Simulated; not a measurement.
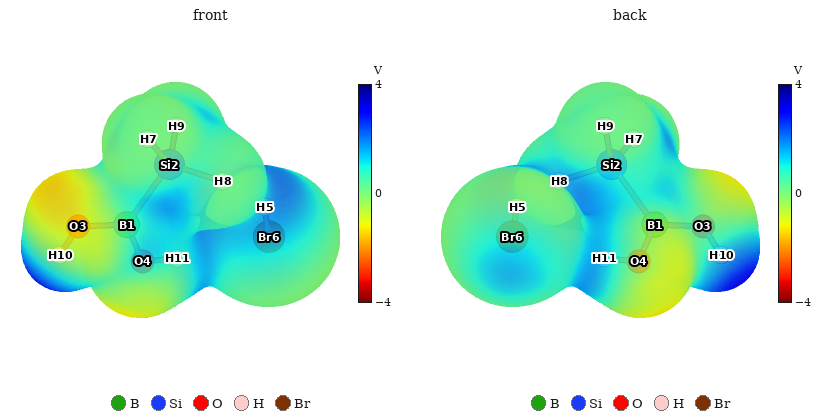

Figure 1: BH5O2Si···HBr. The molecular electrostatic potential painted on the density surface at 0.004 e/bohr³, seen from the front and from behind; red is negative and blue positive.

Level of theory: RKS B3LYP-D4/def2-SVP.

```yaml
atoms:
  - { symbol: B, position_ang: [-0.5695, 0.5596, -0.8284] }
  - { symbol: Si, position_ang: [1.2470, -0.2589, -0.3624] }
  - { symbol: O, position_ang: [-0.6527, 1.1870, -2.0313] }
  - { symbol: O, position_ang: [-1.6817, 0.5018, -0.0485] }
  - { symbol: H, position_ang: [0.4520, -0.8557, 2.4232] }
  - { symbol: Br, position_ang: [-0.8601, -1.2187, 2.8801] }
  - { symbol: H, position_ang: [2.3577, 0.2748, -1.2019] }
  - { symbol: H, position_ang: [1.6116, 0.0085, 1.0744] }
  - { symbol: H, position_ang: [1.2258, -1.7491, -0.4987] }
  - { symbol: H, position_ang: [-1.5476, 1.5229, -2.1973] }
  - { symbol: H, position_ang: [-1.5825, 0.0279, 0.7907] }
```

Q: Where is the surface potential most negative and most positive?

A: The most negative region (about −1.5 V) lies over O3, the most positive (about +3.0 V) over H10. Br6 shows a σ-hole: about +1.6 V at the tip opposite its bond, against about +0.3 V on its flanks. O3 is a likely acceptor of a hydrogen bond.

Cost: the B3LYP-D4/def2-SVP relaxation behind this (11 atoms in its input) took 97 s on 4 threads of Arm Neoverse N1, with a peak memory of 0.33 GiB. The command was `dft run input.yaml --threads 4 --pin off --max-ram 5120MiB --backend cpu --events-out ev --progress --plain --runs-dir out`. The host was shared with other jobs. The program was a development build.
